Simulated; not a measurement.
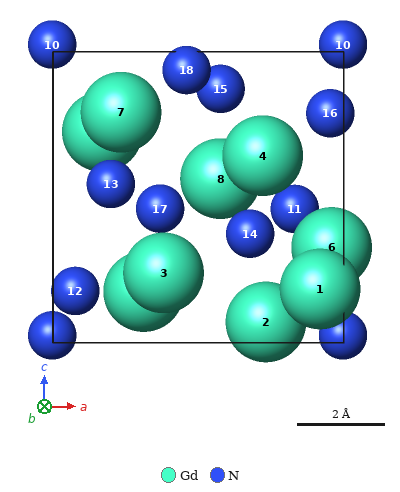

Figure 1. The starting structure (spheres-only view of the cell of the calculation, along the b axis; atoms are numbered from 1 in the order of the input). An atom can appear more than once, as a periodic image.

# Molecular dynamics, with input and output: GdN (part 1 of 7)

- system: GdN (disordered cell, 18 atoms in the cell)
- method: DFT PBEsol, scalar-relativistic, plane waves, PAW, spin-polarised

It belongs to a series of runs on one base structure; here: quench, thermostat set-point from 3794 to 300 K. Figures and captions count atoms from 1; the log counts them from 0 in places.

### Input file
```yaml
crystal:
  lattice:
    - [6.7586564986, 0.0, 0.0]
    - [0.0, 6.7586564986, 0.0]
    - [0.0, 0.0, 6.7586564986]
  atoms:
    - { symbol: Gd, position: [0.9182844049, 0.0747407943, 0.1849150645], spin: 7.53 }
    - { symbol: Gd, position: [0.732185919, 0.6915224586, 0.0714669244], spin: 7.53 }
    - { symbol: Gd, position: [0.3800018645, 0.2755618052, 0.24022468], spin: 7.53 }
    - { symbol: Gd, position: [0.721007599, 0.1584554992, 0.6432707231], spin: 7.53 }
    - { symbol: Gd, position: [0.1696145977, 0.8823236102, 0.7260923413], spin: 7.53 }
    - { symbol: Gd, position: [0.9580717195, 0.5666626555, 0.3275630136], spin: 7.53 }
    - { symbol: Gd, position: [0.2338569253, 0.3511324027, 0.7927044062], spin: 7.53 }
    - { symbol: Gd, position: [0.5761275038, 0.6781805793, 0.5643452483], spin: 7.53 }
    - { symbol: Gd, position: [0.3117174273, 0.8195076186, 0.1760450273], spin: 7.53 }
    - { symbol: "N", position: [0.997221539, 0.8202470939, 0.0254729211] }
    - { symbol: "N", position: [0.8313216211, 0.8986351877, 0.4601321984] }
    - { symbol: "N", position: [0.0766080142, 0.3350194594, 0.1781168224] }
    - { symbol: "N", position: [0.1988058188, 0.5751258689, 0.5458282831] }
    - { symbol: "N", position: [0.6778952511, 0.39908594, 0.3749237274] }
    - { symbol: "N", position: [0.5763618767, 0.4978775467, 0.8731115946] }
    - { symbol: "N", position: [0.953545265, 0.1976919592, 0.7892240182] }
    - { symbol: "N", position: [0.3682525375, 0.9554647301, 0.4612138785] }
    - { symbol: "N", position: [0.4593691244, 0.0384462925, 0.9376244416] }
basis:
  ecutwfc: 420
kpoints:
  mp_grid: { grid: [1, 1, 1] }
hamiltonian:
  xc: pbesol
scf:
  occupations: { method: gaussian, width: 0.1 }
  lower_state_search: "off"
  convergence: { dr2_threshold: 1.0e-06 }
output:
  forces: true
  stress: true
  eigenvalues: true
  populations: true
magnetization:
  spin_polarized: true
md:
  timestep: 2.0
  n_steps: 240
  ensemble: nvt_langevin
  friction: 0.04
  temperature: 3794
  initial_velocities: maxwell_boltzmann
  seed: 552565
  temperature_schedule: [{ n_steps: 240, end_temperature: 300 }]
```

Command:
```bash
dft run input.yaml --threads 8 --pin off --max-ram 14336MiB --backend cpu --events-out ev --progress --plain --runs-dir out
```

### Output
```
Warning: md: disabling space-group detection — thermal motion breaks the input geometry's symmetry, so no spatial operation reduces the k-mesh or symmetrises the density; time reversal is kept, so that k and −k are solved as one point where they differ and the mesh holds both, and exact exchange and, on two spinor components, a DFT+U term hold to it where the run has them: on two components no moment then forms, and a state that bears one, which a typed moment (crystal.atoms[].spin; refused beside efield: under a hybrid functional) reaches, can lie lower, under hf by electronvolts; crystal.symmetry.detect: false (a key that needs symmetry detection or time reversal refuses this as the deck is read) with time_reversal: false beside it drops time reversal too
Warning: scf.convergence.dr2_threshold = 1e-6 eV is looser than this run's default, which is 1e-7 eV or tighter. The error in the forces grows as the threshold's square root, so leave the key out unless less accurate forces are enough
Warning: output.stress: scf.convergence.dr2_threshold = 1e-6 eV is looser than the 1.8e-9 eV advised for a printed stress (1e-10 eV for each atom of the cell: 18). What an SCF threshold leaves in a stress goes as its square root, and in the free energy as the threshold itself, and one threshold admits the most on a small cell: of the crystals measured, under no hybrid functional and no lock of the moments, on runs that ended without the residual-converged pass, on stresses that held no estimate of that error, the worst erred by over 100 MPa in a component at 1e-7 eV an atom and by under 5 at 1e-10. Set scf.convergence.dr2_threshold to 1.8e-9 eV or tighter. The threshold is an SCF's pass mark: one that does not reach it within its budget of iterations ends unconverged, or closes short of it on a stop that the run arms, and scf.convergence.dr2_threshold's page says what that costs each kind of run
Gd: projections on atomic orbitals take those of the free atom [Kr 4d10] 4f7 5s2 5p6 5d1 6s2, of charge +0.00 (hamiltonian.pseudopotentials.projection_atoms); the dataset's partial waves leave at most 2.5e-4 of an orbital's norm unspanned inside its sphere
Engine: dft, aarch64-unknown-linux-gnu
Pseudopotentials: kind: paw
Pseudopotential: Gd, paw, valence charge 18, recommended cutoff 420 eV (normal), Gd.paw
Pseudopotential: N, paw, valence charge 5, recommended cutoff 420 eV (normal), N.paw
Functional definition: PBEsol
  exchange = pbesol_x
  correlation = pbesol_c
Crystal: 18 atoms, lattice volume = 308.732 Å³
Basis set: ecut = 420 eV, 6031 PW (Γ), exchange–correlation on 96×96×96 points (8 copies of the dense FFT grid, shifted against one another)
Bands: 165, of which v1, the nominal top of the filled ones, is band 104 counted from 1 (103 counted from 0)
Symmetry: 1 space group operations
k-points: 1
Non-local potential: Gd, projectors of the file, l = 0: 3, l = 1: 2, l = 2: 2, l = 3: 3
Non-local potential: N, projectors of the file, l = 0: 2, l = 1: 2, l = 2: 1
PAW form: soft (Blöchl's): semilocal exchange-correlation on the pseudo side does not see the compensation charge
PAW frozen core: Gd, regenerated for the run's functional, and the local potential with it (the file was generated under x = pbe(κ = 0.804, μ = 0.2195149727645171), c = pbe(β = 0.06672455060314922))
PAW frozen core: N, regenerated for the run's functional, and the local potential with it (the file was generated under x = pbe(κ = 0.804, μ = 0.2195149727645171), c = pbe(β = 0.06672455060314922))
PAW one-centre angular grid: Gd, 590 points (default); XC on 64 Gauss nodes
PAW one-centre angular grid: N, 110 points (default); XC on 64 Gauss nodes
Initial density: superposition of atomic densities (chi_scale 0.1, normalization cell, long waves kept (reshape's long-wave potential 0.10 eV rms))
Starting moments: Σ|m| = 67.77 μB on 9 of 18 sites
Initial wavefunctions: pseudopotential atomic-orbital guess
Functional: x = pbesol(κ = 0.804, μ = 0.12345679012345678), c = pbesol(β = 0.046)
SCF iter   1: F=—  HF=-86450.673457 eV  |F-HF|=—  |Δ(HF+E_count)|=         —  Δρ=2.39e-1 (↑2.08e-1 ↓2.39e-1)  dr2=6.82e1  dr2_m=1.34e2  M=61.964 μB ∫|m|=63.829 μB  β_m=0.12  ethr=3.10e-3  ⟨swp⟩=5.5  Hψ=1049  notcnv=0  defer=2
Mixer restart at iter 1: flushing history
preconditioner: auto → Kerker (q_TF=auto, 2.552 Å⁻¹)  [metal: Δε(μ)=0.114 eV  Ē_g=11.245 eV  σ=0.100 eV  W_gap=0.46  n_scr=80 (ndim 8)  ℏωp=29.1 eV  f_vac=0.000  D(μ)=16.04/eV (n_scr^D=146)]
spin=Collinear: Kerker preconditioning applied to the charge; magnetization (m = ρ↑ − ρ↓) channel mixes plain (no charge-response kernel on spin).
SCF iter   2: F=—  HF=-86454.546660 eV  |F-HF|=—  |Δ(HF+E_count)|=    3.87e0  Δρ=2.24e-1 (↑1.89e-1 ↓2.24e-1)  dr2=1.91e1  dr2_m=1.18e2  M=63.244 μB ∫|m|=65.618 μB  β_m=0.31  ethr=3.10e-3  ⟨swp⟩=3.5  Hψ=559  notcnv=0  defer=46
Mixer restart at iter 2: flushing history
preconditioner: auto → Resta (q_TF=auto, 2.552 Å⁻¹)  ε∞=7.7  [insulator: Δε(μ)=0.164 eV  Ē_g=11.264 eV  σ=0.100 eV  W_gap=0.76  n_scr=80 (ndim 8)  ℏωp=29.1 eV  f_vac=0.000  D(μ)=5.77/eV (n_scr^D=26)  ε∞_Penn≈7.7]
spin=Collinear: Resta preconditioning applied to the charge; magnetization (m = ρ↑ − ρ↓) channel mixes plain (no charge-response kernel on spin).
SCF iter   3: F=—  HF=-86453.529224 eV  |F-HF|=—  |Δ(HF+E_count)|=    1.02e0  Δρ=1.62e-1 (↑1.33e-1 ↓1.62e-1)  dr2=1.34e1  dr2_m=5.98e1  M=63.001 μB ∫|m|=65.330 μB  β_m=0.75  ethr=3.10e-3  ⟨swp⟩=2.0  Hψ=568  notcnv=0  defer=46
Mixer restart at iter 3: flushing history
SCF iter   4: F=—  HF=-86447.592556 eV  |F-HF|=—  |Δ(HF+E_count)|=    5.94e0  Δρ=5.65e-2 (↑3.97e-2 ↓5.65e-2)  dr2=7.22e0  dr2_m=5.62e0  M=63.000 μB ∫|m|=64.728 μB  β_m=0.98  ethr=3.10e-3  ⟨swp⟩=2.5  Hψ=737  notcnv=0  defer=42
Mixer restart at iter 4: flushing history
SCF iter   5: F=—  HF=-86453.803143 eV  |F-HF|=—  |Δ(HF+E_count)|=    6.21e0  Δρ=1.71e-2 (↑1.47e-2 ↓1.71e-2)  dr2=3.81e0  dr2_m=8.04e-2  M=63.000 μB ∫|m|=64.414 μB  β_m=1.00  ethr=3.10e-3  ⟨swp⟩=2.5  Hψ=369  notcnv=0  defer=42
SCF iter   6: F=—  HF=-86462.121861 eV  |F-HF|=—  |Δ(HF+E_count)|=    8.32e0  Δρ=6.64e-3 (↑6.64e-3 ↓6.11e-3)  dr2=4.70e-1  dr2_m=1.04e-2  M=63.000 μB ∫|m|=64.532 μB  β_m=0.30  ethr=1.84e-3  ⟨swp⟩=3.0  Hψ=645  notcnv=0  defer=44
SCF iter   7: F=—  HF=-86467.113190 eV  |F-HF|=—  |Δ(HF+E_count)|=    4.99e0  Δρ=4.29e-3 (↑4.02e-3 ↓4.29e-3)  dr2=2.00e-1  dr2_m=1.66e-2  M=63.000 μB ∫|m|=64.572 μB  β_m=1.00  ethr=2.27e-4  ⟨swp⟩=2.5  Hψ=639  notcnv=0  defer=44
SCF iter   8: F=—  HF=-86469.465488 eV  |F-HF|=—  |Δ(HF+E_count)|=    2.35e0  Δρ=1.95e-3 (↑1.95e-3 ↓1.77e-3)  dr2=5.56e-2  dr2_m=1.44e-3  M=63.000 μB ∫|m|=64.662 μB  β_m=1.00  ethr=9.66e-5  ⟨swp⟩=2.0  Hψ=563  notcnv=0  defer=44
SCF iter   9: F=—  HF=-86470.695574 eV  |F-HF|=—  |Δ(HF+E_count)|=    1.23e0  Δρ=1.28e-3 (↑1.28e-3 ↓1.12e-3)  dr2=1.15e-2  dr2_m=1.25e-3  M=63.000 μB ∫|m|=64.760 μB  β_m=0.30  ethr=2.69e-5  ⟨swp⟩=2.0  Hψ=512  notcnv=0  defer=44
Mixer restart at iter 9: flushing history
spin-set hold released at iteration 9 (site moments contracting): the magnetisation degrees of freedom join the quasi-Newton model from the next iteration; the mixer history was flushed
SCF iter  10: F=—  HF=-86471.301179 eV  |F-HF|=—  |Δ(HF+E_count)|=   6.06e-1  Δρ=1.00e-3 (↑1.00e-3 ↓9.36e-4)  dr2=7.07e-3  dr2_m=1.15e-3  M=63.000 μB ∫|m|=64.798 μB  β_m=0.65  ethr=5.53e-6  ⟨swp⟩=2.5  Hψ=561  notcnv=0  defer=44
SCF iter  11: F=—  HF=-86471.913412 eV  |F-HF|=—  |Δ(HF+E_count)|=   6.12e-1  Δρ=7.03e-4 (↑7.03e-4 ↓6.76e-4)  dr2=4.14e-3  dr2_m=4.91e-4  M=63.000 μB ∫|m|=64.937 μB  β_m=0.71  ethr=3.42e-6  ⟨swp⟩=2.5  Hψ=578  notcnv=0  defer=44
SCF iter  12: F=—  HF=-86471.914067 eV  |F-HF|=—  |Δ(HF+E_count)|=   6.56e-4  Δρ=5.75e-4 (↑5.75e-4 ↓5.15e-4)  dr2=4.31e-3  dr2_m=1.57e-4  M=63.000 μB ∫|m|=64.951 μB  β_m=0.60  ethr=2.00e-6  ⟨swp⟩=2.0  Hψ=551  notcnv=0  defer=44
SCF iter  13: F=—  HF=-86471.913111 eV  |F-HF|=—  |Δ(HF+E_count)|=   9.56e-4  Δρ=2.64e-4 (↑1.95e-4 ↓2.64e-4)  dr2=5.32e-4  dr2_m=6.97e-5  M=63.000 μB ∫|m|=64.959 μB  β_m=0.71  ethr=2.00e-6  ⟨swp⟩=2.0  Hψ=536  notcnv=0  defer=44
SCF iter  14: F=—  HF=-86471.913219 eV  |F-HF|=—  |Δ(HF+E_count)|=   1.08e-4  Δρ=1.92e-4 (↑1.92e-4 ↓9.79e-5)  dr2=3.04e-4  dr2_m=2.38e-5  M=63.000 μB ∫|m|=64.979 μB  β_m=0.62  ethr=2.57e-7  ⟨swp⟩=2.0  Hψ=428  notcnv=0  defer=44
SCF iter  15: F=—  HF=-86471.913200 eV  |F-HF|=—  |Δ(HF+E_count)|=   1.94e-5  Δρ=5.27e-5 (↑5.27e-5 ↓4.76e-5)  dr2=3.28e-5  dr2_m=3.39e-6  M=63.000 μB ∫|m|=64.981 μB  β_m=0.81  ethr=1.47e-7  ⟨swp⟩=2.0  Hψ=408  notcnv=0  defer=44
SCF iter  16: F=—  HF=-86471.913218 eV  |F-HF|=—  |Δ(HF+E_count)|=   1.83e-5  Δρ=5.39e-5 (↑5.39e-5 ↓4.34e-5)  dr2=3.48e-5  dr2_m=5.28e-7  M=63.000 μB ∫|m|=64.987 μB  β_m=0.81  ethr=1.59e-8  ⟨swp⟩=2.0  Hψ=491  notcnv=0  defer=44
SCF iter  17: F=—  HF=-86471.913210 eV  |F-HF|=—  |Δ(HF+E_count)|=   7.75e-6  Δρ=1.15e-5 (↑1.15e-5 ↓8.55e-6)  dr2=1.58e-6  dr2_m=5.78e-8  M=63.000 μB ∫|m|=64.988 μB  β_m=0.80  ethr=1.59e-8  ⟨swp⟩=2.0  Hψ=477  notcnv=0  defer=44
SCF iter  18: F=—  HF=-86471.913210 eV  |F-HF|=—  |Δ(HF+E_count)|=   1.83e-7  Δρ=9.69e-6 (↑9.69e-6 ↓8.19e-6)  dr2=1.16e-6  dr2_m=2.19e-8  M=63.000 μB ∫|m|=64.988 μB  β_m=0.70  ethr=4.83e-10  ⟨swp⟩=13.5  Hψ=1753  notcnv=0
SCF iter  19: F=-86471.913210 eV  HF=-86471.913210 eV  |F-HF|=1.21e-7  |Δ(HF+E_count)|=   1.20e-7  Δρ=4.51e-6 (↑4.51e-6 ↓2.75e-6)  dr2=1.86e-7  dr2_m=1.31e-8  M=63.000 μB ∫|m|=64.988 μB  ethr=4.83e-10  ⟨swp⟩=4.0  Hψ=1034  notcnv=0
SCF 1 converged in 19 iterations: F = -86471.913210 eV  dr2 = 1.86e-7
  greatest PAW one-centre occupation: 0.999 electrons in one spin orbital (limit 2), on the Gd atom at site 5 (counted from 0), in its partial waves of l = 0
md step     0: t =     0.00 fs  T =  3583.2 K (target 3794.0 K)  F+E_penalty+E_count = -86471.91321012 eV  E_kin = 8.337011 eV  P_inst = 6.4032 GPa  (19 SCF iters)
Initial density: handed on by an earlier stage of this run
Starting moments: Σ|m| = 67.77 μB on 9 of 18 sites; this step starts from the density that it was given
Initial wavefunctions: those handed on with the density
iter 1 solved again at ethr=3.86e-5 eV; its pass at ethr=3.10e-3 eV (dr2=7.98e-2 eV) is discarded
SCF iter   1: F=—  HF=-86471.803928 eV  |F-HF|=—  |Δ(HF+E_count)|=         —  Δρ=1.29e-2 (↑1.06e-2 ↓1.29e-2)  dr2=8.20e-2  dr2_m=3.74e-1  M=63.000 μB ∫|m|=65.040 μB  β_m=0.30  ethr=3.86e-5  ⟨swp⟩=2.5  Hψ=1424  notcnv=0
preconditioner: auto → Resta (q_TF=auto, 2.552 Å⁻¹)  ε∞=7.2  [insulator: Δε(μ)=0.201 eV  Ē_g=11.693 eV  σ=0.100 eV  W_gap=0.84  n_scr=80 (ndim 8)  ℏωp=29.1 eV  f_vac=0.019  D(μ)=4.12/eV (n_scr^D=18)  ε∞_Penn≈7.2]
spin=Collinear: Resta preconditioning applied to the charge; magnetization (m = ρ↑ − ρ↓) channel mixes plain (no charge-response kernel on spin).
SCF iter   2: F=—  HF=-86471.853746 eV  |F-HF|=—  |Δ(HF+E_count)|=   4.98e-2  Δρ=9.26e-3 (↑7.67e-3 ↓9.26e-3)  dr2=2.74e-2  dr2_m=1.96e-1  M=63.000 μB ∫|m|=65.049 μB  β_m=0.65  ethr=3.86e-5  ⟨swp⟩=2.0  Hψ=468  notcnv=0
SCF iter   3: F=—  HF=-86471.929591 eV  |F-HF|=—  |Δ(HF+E_count)|=   7.58e-2  Δρ=3.00e-3 (↑3.00e-3 ↓2.02e-3)  dr2=1.00e-1  dr2_m=3.78e-3  M=63.000 μB ∫|m|=65.075 μB  β_m=0.51  ethr=1.32e-5  ⟨swp⟩=2.0  Hψ=631  notcnv=0
SCF iter   4: F=—  HF=-86471.915912 eV  |F-HF|=—  |Δ(HF+E_count)|=   1.37e-2  Δρ=3.71e-4 (↑3.71e-4 ↓3.26e-4)  dr2=1.39e-3  dr2_m=8.32e-5  M=63.000 μB ∫|m|=65.076 μB  β_m=0.55  ethr=1.32e-5  ⟨swp⟩=2.0  Hψ=574  notcnv=0
SCF iter   5: F=—  HF=-86471.915810 eV  |F-HF|=—  |Δ(HF+E_count)|=   1.03e-4  Δρ=2.04e-4 (↑2.04e-4 ↓1.66e-4)  dr2=4.43e-4  dr2_m=2.56e-5  M=63.000 μB ∫|m|=65.081 μB  β_m=0.64  ethr=6.72e-7  ⟨swp⟩=2.0  Hψ=437  notcnv=0
SCF iter   6: F=—  HF=-86471.915826 eV  |F-HF|=—  |Δ(HF+E_count)|=   1.63e-5  Δρ=1.27e-4 (↑1.27e-4 ↓1.09e-4)  dr2=1.76e-4  dr2_m=6.46e-6  M=63.000 μB ∫|m|=65.084 μB  β_m=0.53  ethr=2.14e-7  ⟨swp⟩=2.0  Hψ=449  notcnv=0
SCF iter   7: F=—  HF=-86471.915794 eV  |F-HF|=—  |Δ(HF+E_count)|=   3.22e-5  Δρ=3.74e-5 (↑3.66e-5 ↓3.74e-5)  dr2=1.57e-5  dr2_m=1.29e-6  M=63.000 μB ∫|m|=65.085 μB  β_m=0.68  ethr=8.48e-8  ⟨swp⟩=2.0  Hψ=499  notcnv=0
SCF iter   8: F=—  HF=-86471.915796 eV  |F-HF|=—  |Δ(HF+E_count)|=   1.87e-6  Δρ=2.26e-5 (↑2.26e-5 ↓1.76e-5)  dr2=5.89e-6  dr2_m=3.63e-7  M=63.000 μB ∫|m|=65.087 μB  β_m=0.83  ethr=7.60e-9  ⟨swp⟩=2.5  Hψ=412  notcnv=0
SCF iter   9: F=—  HF=-86471.915798 eV  |F-HF|=—  |Δ(HF+E_count)|=   1.69e-6  Δρ=2.74e-5 (↑2.74e-5 ↓1.93e-5)  dr2=9.30e-6  dr2_m=2.77e-7  M=63.000 μB ∫|m|=65.087 μB  β_m=0.63  ethr=2.85e-9  ⟨swp⟩=2.0  Hψ=483  notcnv=0
SCF iter  10: F=-86471.915796 eV  HF=-86471.915796 eV  |F-HF|=1.40e-7  |Δ(HF+E_count)|=   1.26e-6  Δρ=4.24e-6 (↑4.24e-6 ↓4.05e-6)  dr2=2.17e-7  dr2_m=7.13e-9  M=63.000 μB ∫|m|=65.088 μB  ethr=4.83e-10  ⟨swp⟩=9.5  Hψ=1753  notcnv=0
SCF 2 converged in 10 iterations: F = -86471.915796 eV  dr2 = 2.17e-7
[... from here on the iterations of each SCF are left out, up to the last one ...]
md step     1: t =     2.00 fs  T =  3854.8 K (target 3786.7 K)  F+E_penalty+E_count = -86471.91579617 eV  E_kin = 8.968811 eV  P_inst = 6.4995 GPa  (10 SCF iters)
[... from here on the SCF iterations and repeated set-up lines of each step are left out, up to the last step ...]
SCF 3 converged in 10 iterations: F = -86471.887083 eV  dr2 = 2.76e-7
md step     2: t =     4.00 fs  T =  3773.6 K (target 3772.2 K)  F+E_penalty+E_count = -86471.88708275 eV  E_kin = 8.779973 eV  P_inst = 6.4333 GPa  (10 SCF iters)
SCF 4 converged in 10 iterations: F = -86471.875525 eV  dr2 = 1.43e-7
md step     3: t =     6.00 fs  T =  3601.2 K (target 3757.6 K)  F+E_penalty+E_count = -86471.87552484 eV  E_kin = 8.378898 eV  P_inst = 6.4600 GPa  (10 SCF iters)
SCF 5 converged in 10 iterations: F = -86471.858780 eV  dr2 = 1.89e-7
md step     4: t =     8.00 fs  T =  4106.9 K (target 3743.0 K)  F+E_penalty+E_count = -86471.85878029 eV  E_kin = 9.555411 eV  P_inst = 7.2537 GPa  (10 SCF iters)
SCF 6 converged in 12 iterations: F = -86471.773090 eV  dr2 = 2.33e-7
md step     5: t =    10.00 fs  T =  4313.1 K (target 3728.5 K)  F+E_penalty+E_count = -86471.77309003 eV  E_kin = 10.035088 eV  P_inst = 7.9939 GPa  (12 SCF iters)
SCF 7 converged in 12 iterations: F = -86471.549217 eV  dr2 = 3.20e-7
md step     6: t =    12.00 fs  T =  4101.1 K (target 3713.9 K)  F+E_penalty+E_count = -86471.54921688 eV  E_kin = 9.541933 eV  P_inst = 8.6050 GPa  (12 SCF iters)
SCF 8 converged in 12 iterations: F = -86471.220860 eV  dr2 = 3.22e-7
md step     7: t =    14.00 fs  T =  3770.3 K (target 3699.4 K)  F+E_penalty+E_count = -86471.22086046 eV  E_kin = 8.772212 eV  P_inst = 9.2101 GPa  (12 SCF iters)
SCF 9 converged in 12 iterations: F = -86470.892785 eV  dr2 = 3.59e-7
md step     8: t =    16.00 fs  T =  3433.6 K (target 3684.8 K)  F+E_penalty+E_count = -86470.89278456 eV  E_kin = 7.988779 eV  P_inst = 9.8065 GPa  (12 SCF iters)
SCF 10 converged in 12 iterations: F = -86470.530619 eV  dr2 = 2.64e-7
md step     9: t =    18.00 fs  T =  3345.5 K (target 3670.3 K)  F+E_penalty+E_count = -86470.53061856 eV  E_kin = 7.783903 eV  P_inst = 10.6174 GPa  (12 SCF iters)
SCF 11 converged in 11 iterations: F = -86470.074580 eV  dr2 = 8.87e-7
md step    10: t =    20.00 fs  T =  3072.8 K (target 3655.7 K)  F+E_penalty+E_count = -86470.07457961 eV  E_kin = 7.149325 eV  P_inst = 11.1224 GPa  (11 SCF iters)
SCF 12 converged in 11 iterations: F = -86469.716078 eV  dr2 = 2.27e-7
md step    11: t =    22.00 fs  T =  3259.8 K (target 3641.1 K)  F+E_penalty+E_count = -86469.71607806 eV  E_kin = 7.584586 eV  P_inst = 11.5763 GPa  (11 SCF iters)
SCF 13 converged in 10 iterations: F = -86469.587657 eV  dr2 = 3.36e-7
md step    12: t =    24.00 fs  T =  3256.8 K (target 3626.6 K)  F+E_penalty+E_count = -86469.58765735 eV  E_kin = 7.577597 eV  P_inst = 11.4601 GPa  (10 SCF iters)
SCF 14 converged in 10 iterations: F = -86469.586212 eV  dr2 = 2.01e-7
md step    13: t =    26.00 fs  T =  3510.6 K (target 3612.0 K)  F+E_penalty+E_count = -86469.58621194 eV  E_kin = 8.168105 eV  P_inst = 11.4184 GPa  (10 SCF iters)
SCF 15 converged in 10 iterations: F = -86469.624767 eV  dr2 = 3.48e-7
md step    14: t =    28.00 fs  T =  3948.7 K (target 3597.5 K)  F+E_penalty+E_count = -86469.62476723 eV  E_kin = 9.187252 eV  P_inst = 11.4546 GPa  (10 SCF iters)
SCF 16 converged in 10 iterations: F = -86469.580276 eV  dr2 = 3.20e-7
md step    15: t =    30.00 fs  T =  3593.1 K (target 3582.9 K)  F+E_penalty+E_count = -86469.58027609 eV  E_kin = 8.360105 eV  P_inst = 10.9043 GPa  (10 SCF iters)
SCF 17 converged in 10 iterations: F = -86469.492086 eV  dr2 = 4.39e-7
```

The PBEsol dynamics run behind this (18 atoms in its input) needed 8.3 min of wall time on 8 threads of Arm Neoverse V1, with a peak memory of 0.74 GiB. The host was shared, so the time is rough. The program was a development build.
